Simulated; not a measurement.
# Sb: gaps at several levels of theory

Aim: the band edges of Sb at several levels of theory, all at one geometry, and what each level costs.

Program: an electronic-structure code. Level of theory: DFT PBE+D3(BJ), scalar-relativistic, plane waves, PAW. These are calculated values, not measurements.

That is the level of the relaxation; later steps name their own.

1 further run of the same task is left out (set aside as unsound or not needed).

## Step 1: The structure to begin with

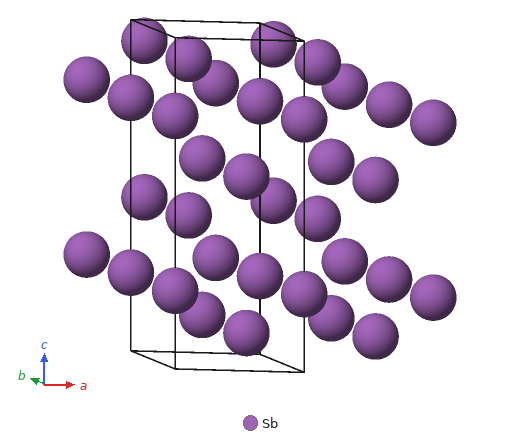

The starting structure, seen slightly off an axis (antimony purple). 2×2×1 cells are drawn. The cell drawn here is the conventional one.

Coordinates:

```
CELL_PARAMETERS angstrom
2.16188 1.24816 3.67919
-2.16188 1.24816 3.67919
0.00000 -2.49633 3.67919
ATOMIC_POSITIONS crystal
Sb 0.23617 0.23617 0.23617
Sb 0.76383 0.76383 0.76383
```

This cell was relaxed beforehand with the same method: volume 29.78 Å³/atom, gap on the mesh none (metal).

## Step 2: Levels with PBE+D3(BJ), 250 eV and coarse mesh

File input.yaml:

```yaml
crystal:
  lattice:
    - [2.1618830286, 1.2481637485, 3.6791929025]
    - [-2.1618830286, 1.2481637485, 3.6791929025]
    - [0.0, -2.496327497, 3.6791929025]
  atoms:
    - { symbol: Sb, position: [0.2361730247, 0.2361730247, 0.2361730247] }
    - { symbol: Sb, position: [0.7638269753, 0.7638269753, 0.7638269753] }
basis:
  ecutwfc: 250
kpoints:
  mp_grid: { grid: [3, 3, 3] }
  band_path:
    path:
      - [0.0, 0.0, 0.0]
      - [0.5, 0.5, 0.5]
      - [0.7566065921, 0.2433934079, 0.5]
      - [0.5, -0.2433934079, 0.2433934079]
      - [0.5, 0.0, 0.0]
      - [0.3716967039, -0.3716967039, 0.0]
      - [0.6283032961, 0.0, 0.3716967039]
      - [0.5, 0.0, 0.5]
      - [0.16666667, 0.16666667, 0.33333333]
      - [0.0, 0.0, -0.5]
    npoints: 1
hamiltonian:
  xc: pbe
  dispersion: d3bj
scf:
  occupations: { method: gaussian, width: 0.1 }
  n_extra_bands: 4
output:
  forces: true
  stress: true
  eigenvalues: true
```

Started as:

```sh
dft run input.yaml --threads 2 --pin off --max-ram 5120MiB --backend cpu --events-out ev --progress --plain --runs-dir out
```

What it wrote:

```text
Warning: basis.ecutwfc = 250 eV is below the records' recommended 420 eV, and the density's cutoff is lower with it unless basis.ecutrho_ratio is high enough to keep the records' density cutoff: compare with a run at a higher cutoff
Warning: RAYON_NUM_THREADS=2 ignored (pool sized by the plan → 2); use --threads N
scf.n_extra_bands = 4 over 15 filled bands (N_el = 30.0): the run solves 19 bands
Engine: dft, x86_64-unknown-linux-gnu
Pseudopotentials: kind: paw
Pseudopotential: Sb, paw, valence charge 15, recommended cutoff 420 eV (normal), Sb.paw
Functional definition: PBE
  parameter kappa = 0.804
  parameter beta = 0.06672455060314922
  exchange = pbe_x(kappa = kappa, mu = beta*pi^2/3)
  correlation = pbe_c(beta = beta)
Crystal: 2 atoms, lattice volume = 59.567 Å³
Basis set: ecut = 250 eV, 531 PW (Γ), exchange–correlation on 48×48×48 points (8 copies of the dense FFT grid, shifted against one another)
Bands: 19, of which v1, the nominal top of the filled ones, is band 15 counted from 1 (14 counted from 0)
Symmetry: 12 space group operations
Space group: R-3m (ITA 166), of the structure as read, at distance tolerance 3.9e-5 Å
k-points: 6 of 27
Non-local potential: Sb, projectors of the file, l = 0: 2, l = 1: 2, l = 2: 2, l = 3: 2
PAW form: soft (Blöchl's): semilocal exchange-correlation on the pseudo side does not see the compensation charge
PAW one-centre angular grid: Sb, 590 points (default); XC on 64 Gauss nodes
Initial density: superposition of atomic densities (neutral atoms: chi_scale 0, normalization atom), corrected by the library's trained network
Initial wavefunctions: pseudopotential atomic-orbital guess
Functional: x = pbe(κ = 0.804, μ = 0.2195149727645171), c = pbe(β = 0.06672455060314922)
SCF iter   1: F=—  HF=-12967.763508 eV  |F-HF|=—  |Δ(HF+E_count)|=         —  Δρ=1.67e-2  dr2=6.45e-2  ethr=1.77e-3  ⟨swp⟩=6.5  Hψ=562  notcnv=0
preconditioner: auto → none  [insulator: Δε(μ)=1.238 eV  Ē_g=8.830 eV  σ=0.100 eV  W_gap=1.00  n_scr=14 (ndim 8)  ℏωp=15.2 eV  f_vac=0.001  D(μ)=0.00/eV (n_scr^D=0)  ε∞_Penn≈4.0]
SCF iter   2: F=—  HF=-12967.723811 eV  |F-HF|=—  |Δ(HF+E_count)|=   3.97e-2  Δρ=5.31e-3  dr2=4.85e-3  ethr=2.15e-4  ⟨swp⟩=2.0  Hψ=276  notcnv=0
SCF iter   3: F=—  HF=-12967.723383 eV  |F-HF|=—  |Δ(HF+E_count)|=   4.28e-4  Δρ=1.38e-3  dr2=4.38e-4  ethr=1.62e-5  ⟨swp⟩=2.2  Hψ=192  notcnv=0
SCF iter   4: F=—  HF=-12967.723551 eV  |F-HF|=—  |Δ(HF+E_count)|=   1.68e-4  Δρ=3.40e-4  dr2=6.83e-5  ethr=1.46e-6  ⟨swp⟩=3.0  Hψ=204  notcnv=0
SCF iter   5: F=—  HF=-12967.723557 eV  |F-HF|=—  |Δ(HF+E_count)|=   6.41e-6  Δρ=8.29e-5  dr2=2.96e-6  ethr=2.28e-7  ⟨swp⟩=2.0  Hψ=200  notcnv=0
SCF iter   6: F=-12967.723559 eV  HF=-12967.723559 eV  |F-HF|=1.53e-8  |Δ(HF+E_count)|=   1.65e-6  Δρ=6.75e-6  dr2=1.35e-8  ethr=3.33e-10  ⟨swp⟩=4.2  Hψ=573  notcnv=0
SCF 1 converged in 6 iterations: F = -12967.723559 eV  dr2 = 1.35e-8
NSCF: frozen V_eff on 10 k-points
SCF converged after 6 iterations
Free energy (F): -12967.723559 eV
Harris-Foulkes:  -12967.723559 eV  (|F-HF|=1.53e-8)
Internal energy: -12967.723559 eV  (E = F + TS)
E sigma→0 (E₀):  -12967.723559 eV
Fermi energy:    10.309333 eV
--- Per-component energies (eV) ---
  E_band       = -338.382975
  E_kinetic    = 426.874279
  E_local      = -3155.350720  (includes V_loc(G=0)·N_el)
  E_nonlocal   = 712.654515
  E_hartree    = 1429.155210
  E_xc         = -279.238437
  E_vxc        = -195.362285  (∫ρ·V_xc dr)
  E_paw        = -9146.415678  (= ΣΔE_a)
  E_vpaw       = -985.509836  (= ΣTr[D̂ρ^β])
  E_aug_tail   = -0.000027  (compensation charges beyond the density's cutoff)
  E_ewald      = -2954.443390
  E_disp       = -0.959310  (pairwise vdW)
  E_smearing   = -0.000000  (= −TS)
  E_closure    = 0.000000  (closes the sum)
  Σ components = -12967.723559   (vs F -12967.723559, Δ=0.00e0)
--- Forces (eV/Å), atoms counted from 1 ---
  atom   1  Sb     0.00000000    -0.00000000    -0.13946241
  atom   2  Sb     0.00000000     0.00000000     0.13946241
  max |Σ_I F_I| component: 1.85e-17 eV/Å
--- Stress (GPa, compression-positive) ---
        1.786299       0.000000      -0.000000
       -0.000000       1.786299       0.000000
       -0.000000       0.000000       0.214026
  P = ⅓ Tr σ = 1.2622 GPa (12.622 kbar)
--- Band table (eV; the first three rows and the last of 6) ---
  k-point 0: bands = ["-19.4415", "-19.4415", "-19.3981", "-19.3981", "-19.3350", "-19.2774", "-19.2774", "-19.2566", "-19.1820", "-19.1820", "-2.4821", "5.5075", "8.3362", "8.4923", "8.4923", "12.7228", "13.1640", "13.1640", "15.2565"]
  k-point 1: bands = ["-19.4262", "-19.4142", "-19.3547", "-19.3497", "-19.3242", "-19.3029", "-19.2910", "-19.2627", "-19.2401", "-19.2141", "-1.2665", "2.2050", "8.5154", "8.5311", "9.5383", "10.9434", "11.0937", "11.1388", "16.1137"]
  k-point 2: bands = ["-19.4343", "-19.3804", "-19.3687", "-19.3314", "-19.3075", "-19.2987", "-19.2828", "-19.2796", "-19.2731", "-19.1605", "-0.9957", "2.9889", "6.1614", "6.9575", "7.0695", "12.2464", "14.5673", "14.7195", "15.1206"]
  k-point 5: bands = ["-19.4133", "-19.3876", "-19.3554", "-19.3332", "-19.3216", "-19.2797", "-19.2760", "-19.2742", "-19.2326", "-19.2180", "0.0600", "1.2930", "5.1758", "7.4915", "8.0985", "12.5507", "12.9204", "15.3267", "15.9753"]
```

Run time: 0.63 s. Hardware: 2 threads of Intel Xeon at 2.70GHz, shared host; peak memory 0.29 GiB.

Levels at named points, in eV from the top of the last band filled by count:

```csv
point,band 13,band 14,band 15,band 16,band 17,band 18
Γ,-2.04,-1.89,-1.89,2.35,2.79,2.79
T,-1.27,-1.27,-0.47,-0.15,-0.15,0.78
H_2,-5.10,-5.03,-0.64,0.50,4.64,4.68
H_0,-5.10,-5.03,-0.64,0.50,4.64,4.68
L,-1.79,-1.65,-0.45,-0.23,0.12,0.16
S_0,-5.44,-3.29,-2.99,2.82,3.32,3.95
S_2,-5.44,-3.29,-2.99,2.82,3.32,3.95
F,-5.69,-3.87,-3.79,1.54,5.03,5.41
top*,-3.33,-1.27,0.00,0.38,0.45,3.45
bottom*,-1.79,-1.65,-0.45,-0.23,0.12,0.16
```

* Points where the relaxation's level has its edges, typed into the path; another level's edges can lie beside them.

## Step 3: The run at LDA

input.yaml: that of step 2 with these lines changed.

```diff
@@ -9,5 +9,5 @@
 basis:
-  ecutwfc: 250
+  ecutwfc: 420
 kpoints:
-  mp_grid: { grid: [3, 3, 3] }
+  mp_grid: { grid: [12, 12, 12] }
   band_path:
@@ -26,4 +26,3 @@
 hamiltonian:
-  xc: pbe
-  dispersion: d3bj
+  xc: lda
 scf:
```

Started as:

```sh
dft run input.yaml --threads 2 --pin off --max-ram 5120MiB --backend cpu --events-out ev --progress --plain --runs-dir out
```

What it wrote, shortened:

```text
Warning: RAYON_NUM_THREADS=2 ignored (pool sized by the plan → 2); use --threads N
scf.n_extra_bands = 4 over 15 filled bands (N_el = 30.0): the run solves 19 bands
[...]
[... 2 set-up lines as earlier in the session ...]
Functional definition: SPW92
[...]
Crystal: 2 atoms, lattice volume = 59.567 Å³
Basis set: ecut = 420 eV, 1183 PW (Γ)
Bands: 19, of which v1, the nominal top of the filled ones, is band 15 counted from 1 (14 counted from 0)
[... 2 set-up lines as earlier in the session ...]
k-points: 189 of 1728
[...]
SCF iter   1: F=—  HF=-12671.642473 eV  |F-HF|=—  |Δ(HF+E_count)|=         —  Δρ=6.34e-3  dr2=1.01e-2  ethr=1.77e-3  ⟨swp⟩=6.0  Hψ=18225  notcnv=0
[...]
SCF iter   7: F=-12671.636129 eV  HF=-12671.636129 eV  |F-HF|=2.62e-8  |Δ(HF+E_count)|=   4.55e-8  Δρ=9.07e-6  dr2=3.65e-8  ethr=3.33e-10  ⟨swp⟩=6.1  Hψ=16052  notcnv=0
[...]
NSCF: frozen V_eff on 10 k-points
SCF converged after 7 iterations
Free energy (F): -12671.636129 eV
[...]
E sigma→0 (E₀):  -12671.635806 eV
Entropy (-TS):   -0.000646 eV (-0.323 meV/atom)
Fermi energy:    9.859420 eV
[...]
--- Forces (eV/Å), atoms counted from 1 ---
  atom   1  Sb     0.00000000     0.00000000    -0.11365954
  atom   2  Sb    -0.00000000    -0.00000000     0.11365954
[...]
--- Stress (GPa, compression-positive) ---
       -1.336593       0.000000      -0.000000
        0.000000      -1.336593       0.000000
       -0.000000       0.000000      -1.196242
  P = ⅓ Tr σ = -1.2898 GPa (-12.898 kbar)
--- Band table (eV; the first three rows and the last of 189) ---
  k-point 0: bands = ["-19.3820", "-19.3820", "-19.2906", "-19.2906", "-19.2712", "-19.1785", "-19.1785", "-19.1733", "-19.0986", "-19.0986", "-2.8513", "5.0477", "7.9711", "8.1167", "8.1167", "12.2856", "12.7336", "12.7336", "14.9922"]
[...]
```

Run time: 6.1 s. Hardware: 2 threads of Intel Xeon at 2.70GHz, shared host; peak memory 0.46 GiB.

Levels at named points, in eV from the top of the last band filled by count:

| point | band 13 | band 14 | band 15 | band 16 | band 17 | band 18 |
| --- | --- | --- | --- | --- | --- | --- |
| Γ | -1.98 | -1.84 | -1.84 | 2.33 | 2.78 | 2.78 |
| T | -1.26 | -1.26 | -0.53 | -0.08 | -0.08 | 0.85 |
| H_2 | -5.02 | -4.95 | -0.59 | 0.53 | 4.70 | 4.74 |
| H_0 | -5.02 | -4.95 | -0.59 | 0.53 | 4.70 | 4.74 |
| L | -1.75 | -1.59 | -0.35 | -0.23 | 0.16 | 0.25 |
| S_0 | -5.36 | -3.20 | -2.93 | 2.83 | 3.30 | 4.06 |
| S_2 | -5.36 | -3.20 | -2.93 | 2.83 | 3.30 | 4.06 |
| F | -5.59 | -3.78 | -3.73 | 1.64 | 4.97 | 5.38 |
| top* | -3.27 | -1.24 | 0.00 | 0.42 | 0.52 | 3.44 |
| bottom* | -1.75 | -1.59 | -0.35 | -0.23 | 0.16 | 0.25 |

* Points where the relaxation's level has its edges, typed into the path; another level's edges can lie beside them.

## Step 4: The run at PBE0

input.yaml: that of step 3 with these lines changed.

```diff
@@ -11,3 +11,3 @@
 kpoints:
-  mp_grid: { grid: [12, 12, 12] }
+  mp_grid: { grid: [6, 6, 6] }
   band_path:
@@ -26,3 +26,3 @@
 hamiltonian:
-  xc: lda
+  xc: pbe0
 scf:
@@ -31,4 +31,2 @@
 output:
-  forces: true
-  stress: true
   eigenvalues: true
```

Started as:

```sh
dft run input.yaml --threads 2 --pin off --max-ram 5120MiB --backend cpu --events-out ev --progress --plain --runs-dir out
```

What it wrote:

```text
Warning: RAYON_NUM_THREADS=2 ignored (pool sized by the plan → 2); use --threads N
scf.n_extra_bands = 4 over 15 filled bands (N_el = 30.0): the run solves 19 bands
[... 3 set-up lines as earlier in the session ...]
Functional definition: PBE0
  parameter a = 0.25
[... 2 set-up lines as earlier in the session ...]
  exchange = (1 - a)*pbe_x(kappa = kappa, mu = beta*pi^2/3) + a*exact_x
[... 1 set-up line as earlier in the session ...]
Crystal: 2 atoms, lattice volume = 59.567 Å³
Basis set: ecut = 420 eV, 1183 PW (Γ)
Bands: 19, of which v1, the nominal top of the filled ones, is band 15 counted from 1 (14 counted from 0)
[... 2 set-up lines as earlier in the session ...]
k-points: 32 of 216
[... 2 set-up lines as earlier in the session ...]
PAW frozen core: Sb, regenerated for the run's functional, and the local potential with it (the file was generated under x = pbe(κ = 0.804, μ = 0.2195149727645171), c = pbe(β = 0.06672455060314922))
[... 3 set-up lines as earlier in the session ...]
Functional: x = pbe(κ = 0.804, μ = 0.2195149727645171), c = pbe(β = 0.06672455060314922), warm-up for x = 0.75 pbe(κ = 0.804, μ = 0.2195149727645171) + 0.25 exact, c = pbe(β = 0.06672455060314922)
SCF iter   1: F=—  HF=-12968.954658 eV  |F-HF|=—  |Δ(HF+E_count)|=         —  Δρ=1.48e-3  dr2=1.01e-3  ethr=1.77e-3  ⟨swp⟩=8.3  Hψ=2485  notcnv=0
preconditioner: auto → none  [insulator: Δε(μ)=0.151 eV  Ē_g=8.711 eV  σ=0.100 eV  W_gap=0.70  n_scr=14 (ndim 8)  ℏωp=15.2 eV  f_vac=0.001  D(μ)=0.28/eV (n_scr^D=0)]
SCF iter   2: F=—  HF=-12968.955418 eV  |F-HF|=—  |Δ(HF+E_count)|=   7.60e-4  Δρ=7.01e-4  dr2=2.05e-4  ethr=3.36e-6  ⟨swp⟩=3.7  Hψ=1634  notcnv=0  defer=2
SCF iter   3: F=—  HF=-12968.955533 eV  |F-HF|=—  |Δ(HF+E_count)|=   1.15e-4  Δρ=2.38e-4  dr2=3.44e-5  ethr=6.83e-7  ⟨swp⟩=3.0  Hψ=1258  notcnv=0
iter 4 solved again at ethr=5.32e-9 eV; its pass at ethr=1.15e-7 eV (dr2=1.60e-6 eV) is discarded
SCF iter   4: F=—  HF=-12968.955534 eV  |F-HF|=—  |Δ(HF+E_count)|=   9.94e-7  Δρ=4.25e-5  dr2=9.76e-7  ethr=5.32e-9  ⟨swp⟩=4.0  Hψ=2730  notcnv=0
eigensolver tolerance schedule: the retry pair's looser diagonalisation over-reported the residual by 0.64 of it (diagonalisation noise at 0.69 of the residual, at the tolerance the schedule requests for it); recorded, not acted on — ethr = c·dr2/N_el stays at c = 1.0e-1
SCF iter   5: F=—  HF=-12968.955534 eV  |F-HF|=—  |Δ(HF+E_count)|=   2.10e-7  Δρ=8.62e-6  dr2=2.64e-8  ethr=3.25e-9  ⟨swp⟩=3.0  Hψ=1558  notcnv=0
SCF iter   6: F=—  HF=-12968.955534 eV  |F-HF|=—  |Δ(HF+E_count)|=   1.90e-8  Δρ=2.13e-6  dr2=1.70e-9  ethr=8.78e-11  ⟨swp⟩=3.3  Hψ=1327  notcnv=0
SCF iter   7: F=-12968.955534 eV  HF=-12968.955534 eV  |F-HF|=1.82e-12  |Δ(HF+E_count)|=  2.60e-10  Δρ=3.61e-7  dr2=3.22e-11  ethr=5.66e-12  ⟨swp⟩=4.0  Hψ=1822  notcnv=0
SCF 1 converged in 7 iterations: F = -12968.955534 eV  dr2 = 3.22e-11
Initial density: handed on by an earlier stage of this run
Initial wavefunctions: those handed on with the density
Functional: x = 0.75 pbe(κ = 0.804, μ = 0.2195149727645171) + 0.25 exact, c = pbe(β = 0.06672455060314922)
Frozen-core exchange: fock
iter 1 solved again at ethr=1.83e-5 eV; its pass at ethr=1.00e-1 eV (dr2=5.49e-3 eV) is discarded
SCF iter   1: F=—  HF=-12975.781785 eV  |F-HF|=—  |Δ(HF+E_count)|=         —  Δρ=4.35e-3  dr2=6.80e-3  ethr=1.83e-5  ⟨swp⟩=4.9  Hψ=3618  notcnv=0
preconditioner: auto → none  [insulator: Δε(μ)=0.424 eV  Ē_g=10.491 eV  σ=0.100 eV  W_gap=0.83  n_scr=14 (ndim 8)  ℏωp=15.2 eV  f_vac=0.001  D(μ)=0.20/eV (n_scr^D=0)]
[... 5 lines left out ...]
SCF 2 converged in 6 iterations: F = -12975.780261 eV  dr2 = 1.82e-8
hybrid outer 1: dexx = +6.441e-3 eV, tail = 3.34e-3 eV
Frozen-core exchange: fock
[... 1 line left out ...]
preconditioner: auto → none  [insulator: Δε(μ)=0.424 eV  Ē_g=10.502 eV  σ=0.100 eV  W_gap=0.83  n_scr=14 (ndim 8)  ℏωp=15.2 eV  f_vac=0.001  D(μ)=0.20/eV (n_scr^D=0)]
iter 2 solved again at ethr=2.91e-8 eV; its pass at ethr=5.39e-7 eV (dr2=8.72e-6 eV) is discarded
SCF iter   2: F=—  HF=-12975.788018 eV  |F-HF|=—  |Δ(HF+E_count)|=   1.65e-5  Δρ=1.44e-4  dr2=1.04e-4  ethr=2.91e-8  ⟨swp⟩=2.4  Hψ=2796  notcnv=0
SCF iter   3: F=-12975.788414 eV  HF=-12975.788424 eV  |F-HF|=9.09e-6  |Δ(HF+E_count)|=   4.05e-4  Δρ=1.87e-4  dr2=2.57e-5  ethr=2.91e-8  ⟨swp⟩=4.1  Hψ=1740  notcnv=0
SCF 3 stopped early in 3 iterations: F = -12975.788414 eV  dr2 = 2.57e-5
hybrid outer 2: dexx = +5.352e-4 eV, tail = 2.00e-4 eV, Δε = 4.94e-2 eV (about 7.20e-3 eV left of the loop's levels)
Frozen-core exchange: fock
SCF iter   1: F=—  HF=-12975.788188 eV  |F-HF|=—  |Δ(HF+E_count)|=         —  Δρ=5.25e-5  dr2=1.24e-5  ethr=9.15e-7  ⟨swp⟩=4.1  Hψ=1367  notcnv=0
preconditioner: auto → none  [insulator: Δε(μ)=0.411 eV  Ē_g=10.504 eV  σ=0.100 eV  W_gap=0.83  n_scr=14 (ndim 8)  ℏωp=15.2 eV  f_vac=0.001  D(μ)=0.20/eV (n_scr^D=0)]
iter 2 solved again at ethr=2.63e-10 eV; its pass at ethr=5.13e-9 eV (dr2=7.90e-8 eV) is discarded
SCF iter   2: F=—  HF=-12975.788188 eV  |F-HF|=—  |Δ(HF+E_count)|=   3.76e-7  Δρ=1.46e-5  dr2=1.08e-5  ethr=2.63e-10  ⟨swp⟩=2.2  Hψ=2740  notcnv=0  defer=3
SCF iter   3: F=—  HF=-12975.788468 eV  |F-HF|=—  |Δ(HF+E_count)|=   2.80e-4  Δρ=2.65e-5  dr2=6.16e-7  ethr=2.61e-10  ⟨swp⟩=4.6  Hψ=2188  notcnv=0
SCF iter   4: F=—  HF=-12975.788468 eV  |F-HF|=—  |Δ(HF+E_count)|=   1.18e-7  Δρ=1.23e-5  dr2=2.20e-7  ethr=2.61e-10  ⟨swp⟩=4.0  Hψ=1986  notcnv=0
SCF iter   5: F=—  HF=-12975.788468 eV  |F-HF|=—  |Δ(HF+E_count)|=   2.00e-8  Δρ=4.43e-6  dr2=1.83e-7  ethr=1.45e-10  ⟨swp⟩=3.0  Hψ=1420  notcnv=0
SCF iter   6: F=-12975.788468 eV  HF=-12975.788468 eV  |F-HF|=9.95e-9  |Δ(HF+E_count)|=   8.93e-7  Δρ=6.45e-6  dr2=3.55e-8  ethr=1.81e-11  ⟨swp⟩=4.5  Hψ=1995  notcnv=0  defer=1
SCF 4 converged in 6 iterations: F = -12975.788468 eV  dr2 = 3.55e-8
hybrid outer 3: dexx = +4.234e-6 eV, tail = 8.58e-8 eV, Δε = 3.51e-3 eV (about 2.33e-4 eV left of the loop's levels)
hybrid SCF converged: 3 outer / 15 inner (+7 warm-up), last move |dexx| = 4.23e-6 eV, tail = 8.58e-8 eV
Stability not checked: this state was not tested for a lower state beside it, because the functional holds exact exchange (a hybrid, or Hartree-Fock), whose exchange loop this test does not read (fock_operator; see scf.lower_state_search)
Free energy (F): -12975.788469 eV
Frozen-core exchange: fock
Harris-Foulkes:  -12975.788469 eV  (|F-HF|=9.95e-9)
Internal energy: -12975.787487 eV  (E = F + TS)
E sigma→0 (E₀):  -12975.787978 eV
Entropy (-TS):   -0.000982 eV (-0.491 meV/atom)
Fermi energy:    10.425840 eV
--- Per-component energies (eV) ---
  E_band       = -405.735782
  E_kinetic    = 413.059304
  E_local      = -3158.193361  (includes V_loc(G=0)·N_el)
  E_nonlocal   = 723.874165
  E_hartree    = 1435.737931
  E_xc         = -213.417653
  E_vxc        = -149.217927  (∫ρ·V_xc dr)
  E_exx        = -93.320071  (= α·E_x^exact, valence–valence)
  E_paw        = -9129.163462  (= ΣΔE_a)
  E_vpaw       = -920.091928  (= ΣTr[D̂ρ^β])
  E_aug_tail   = -0.000003  (compensation charges beyond the density's cutoff)
  E_ewald      = -2954.443390
  E_core_change = 0.079053  (= ΣΔE_core)
  E_smearing   = -0.000982  (= −TS)
  E_closure    = -0.000000  (closes the sum)
  Σ components = -12975.788469   (vs F -12975.788469, Δ=-1.82e-12)
--- Band table (eV; the first three rows and the last of 32) ---
  k-point 0: bands = ["-22.2652", "-22.2652", "-22.1689", "-22.1689", "-22.1431", "-22.0474", "-22.0474", "-22.0371", "-21.9692", "-21.9692", "-4.5012", "4.8000", "7.5026", "7.6966", "7.6966", "13.2537", "13.8159", "13.8159", "15.9557"]
  k-point 1: bands = ["-22.2517", "-22.2481", "-22.1626", "-22.1594", "-22.1356", "-22.0552", "-22.0533", "-22.0453", "-21.9857", "-21.9835", "-4.1571", "3.2424", "7.5753", "7.6794", "8.4861", "12.7008", "12.8718", "12.9468", "15.4970"]
  k-point 2: bands = ["-22.2192", "-22.2023", "-22.1480", "-22.1345", "-22.1153", "-22.0781", "-22.0763", "-22.0616", "-22.0247", "-22.0182", "-3.1411", "0.7951", "7.7312", "7.7848", "9.1590", "11.2262", "11.4419", "11.5443", "16.8767"]
  k-point 31: bands = ["-22.2002", "-22.2002", "-22.1432", "-22.1432", "-22.1144", "-22.0668", "-22.0668", "-22.0637", "-22.0399", "-22.0399", "-2.5012", "-0.5181", "8.3871", "8.3871", "9.7647", "10.0549", "10.0549", "11.4106", "18.5617"]
Error: the pass "band path" is not served: it follows an SCF under a hybrid functional, so it would have to apply that functional's exchange operator directly, as a sum over orbital pairs, which on k-points of its own, be they those of the SCF's mesh, such a pass takes under an unscreened kernel only where the SCF fills whole bands under a gap, and this one does not: choose a screened hybrid (hamiltonian.xc: hse06, with scf.exx.singularity left out), or do without the pass (a density of states without output.dos.nscf_kmesh is summed over the SCF's own levels)
```

Wall time 38 s (2 threads of Intel Xeon at 2.70GHz, shared host); peak memory 1.9 GiB.

The run ended with an error.

(Part 1 of 2 ends here.)
